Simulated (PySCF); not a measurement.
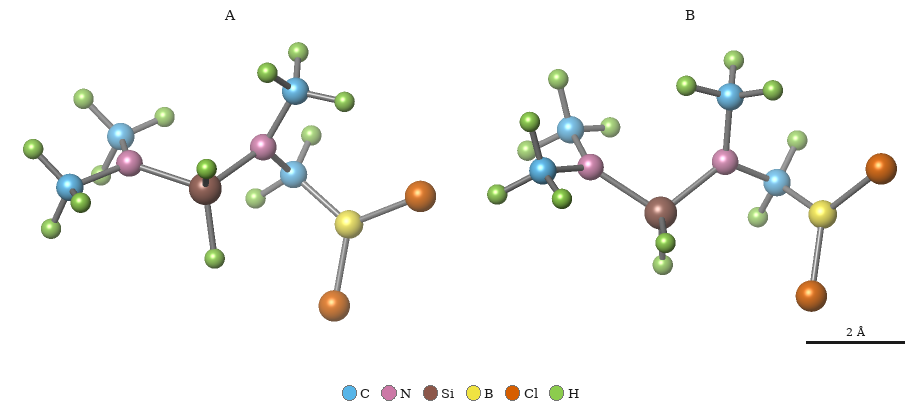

Two geometries of C4H13BCl2N2Si, drawn at one scale. One is the start of a relaxation, the other its converged end. The picture is a ball-and-stick view, seen face on.

Computed with PySCF 2.14.0, density-fitted response routines, PBE0-D3(BJ)/def2-SVP geometry optimisation, gas phase. 

### Which geometry has the lower energy?

Structure B is the relaxed one. The start comes from GFN2-xTB. Its atoms were then displaced at random by about 0.01 Å. After 18 geometry steps the energy has fallen by 0.538 eV. The largest move after the best rigid fit is that of an H atom, 1.71 Å. By element the largest moves are H 1.71 Å, Cl 1.12 Å, Si 0.89 Å, B 0.66 Å, C 0.61 Å, N 0.44 Å. Near-neighbour distances that change, for instance: B–Cl 1.704 → 1.762 Å, N–Si 1.698 → 1.752 Å, B–C 1.606 → 1.561 Å, C–H 1.061 → 1.101 Å. Among the angles between lasting bonds that change: N–C–B 107.7° → 98.1°, N–Si–H 111.0° → 103.3°, N–Si–H 109.3° → 115.6°. Among other motions, groups turn about N–Si by about 55°, N–Si by about 40°.

Time and hardware: the PBE0-D3(BJ)/def2-SVP geometry optimisation behind this (23 atoms in its input) needed 10 min (wall time) on one thread of Arm Neoverse V1, with a peak memory of 1.2 GiB. The host was shared with other jobs, which can slow a run.
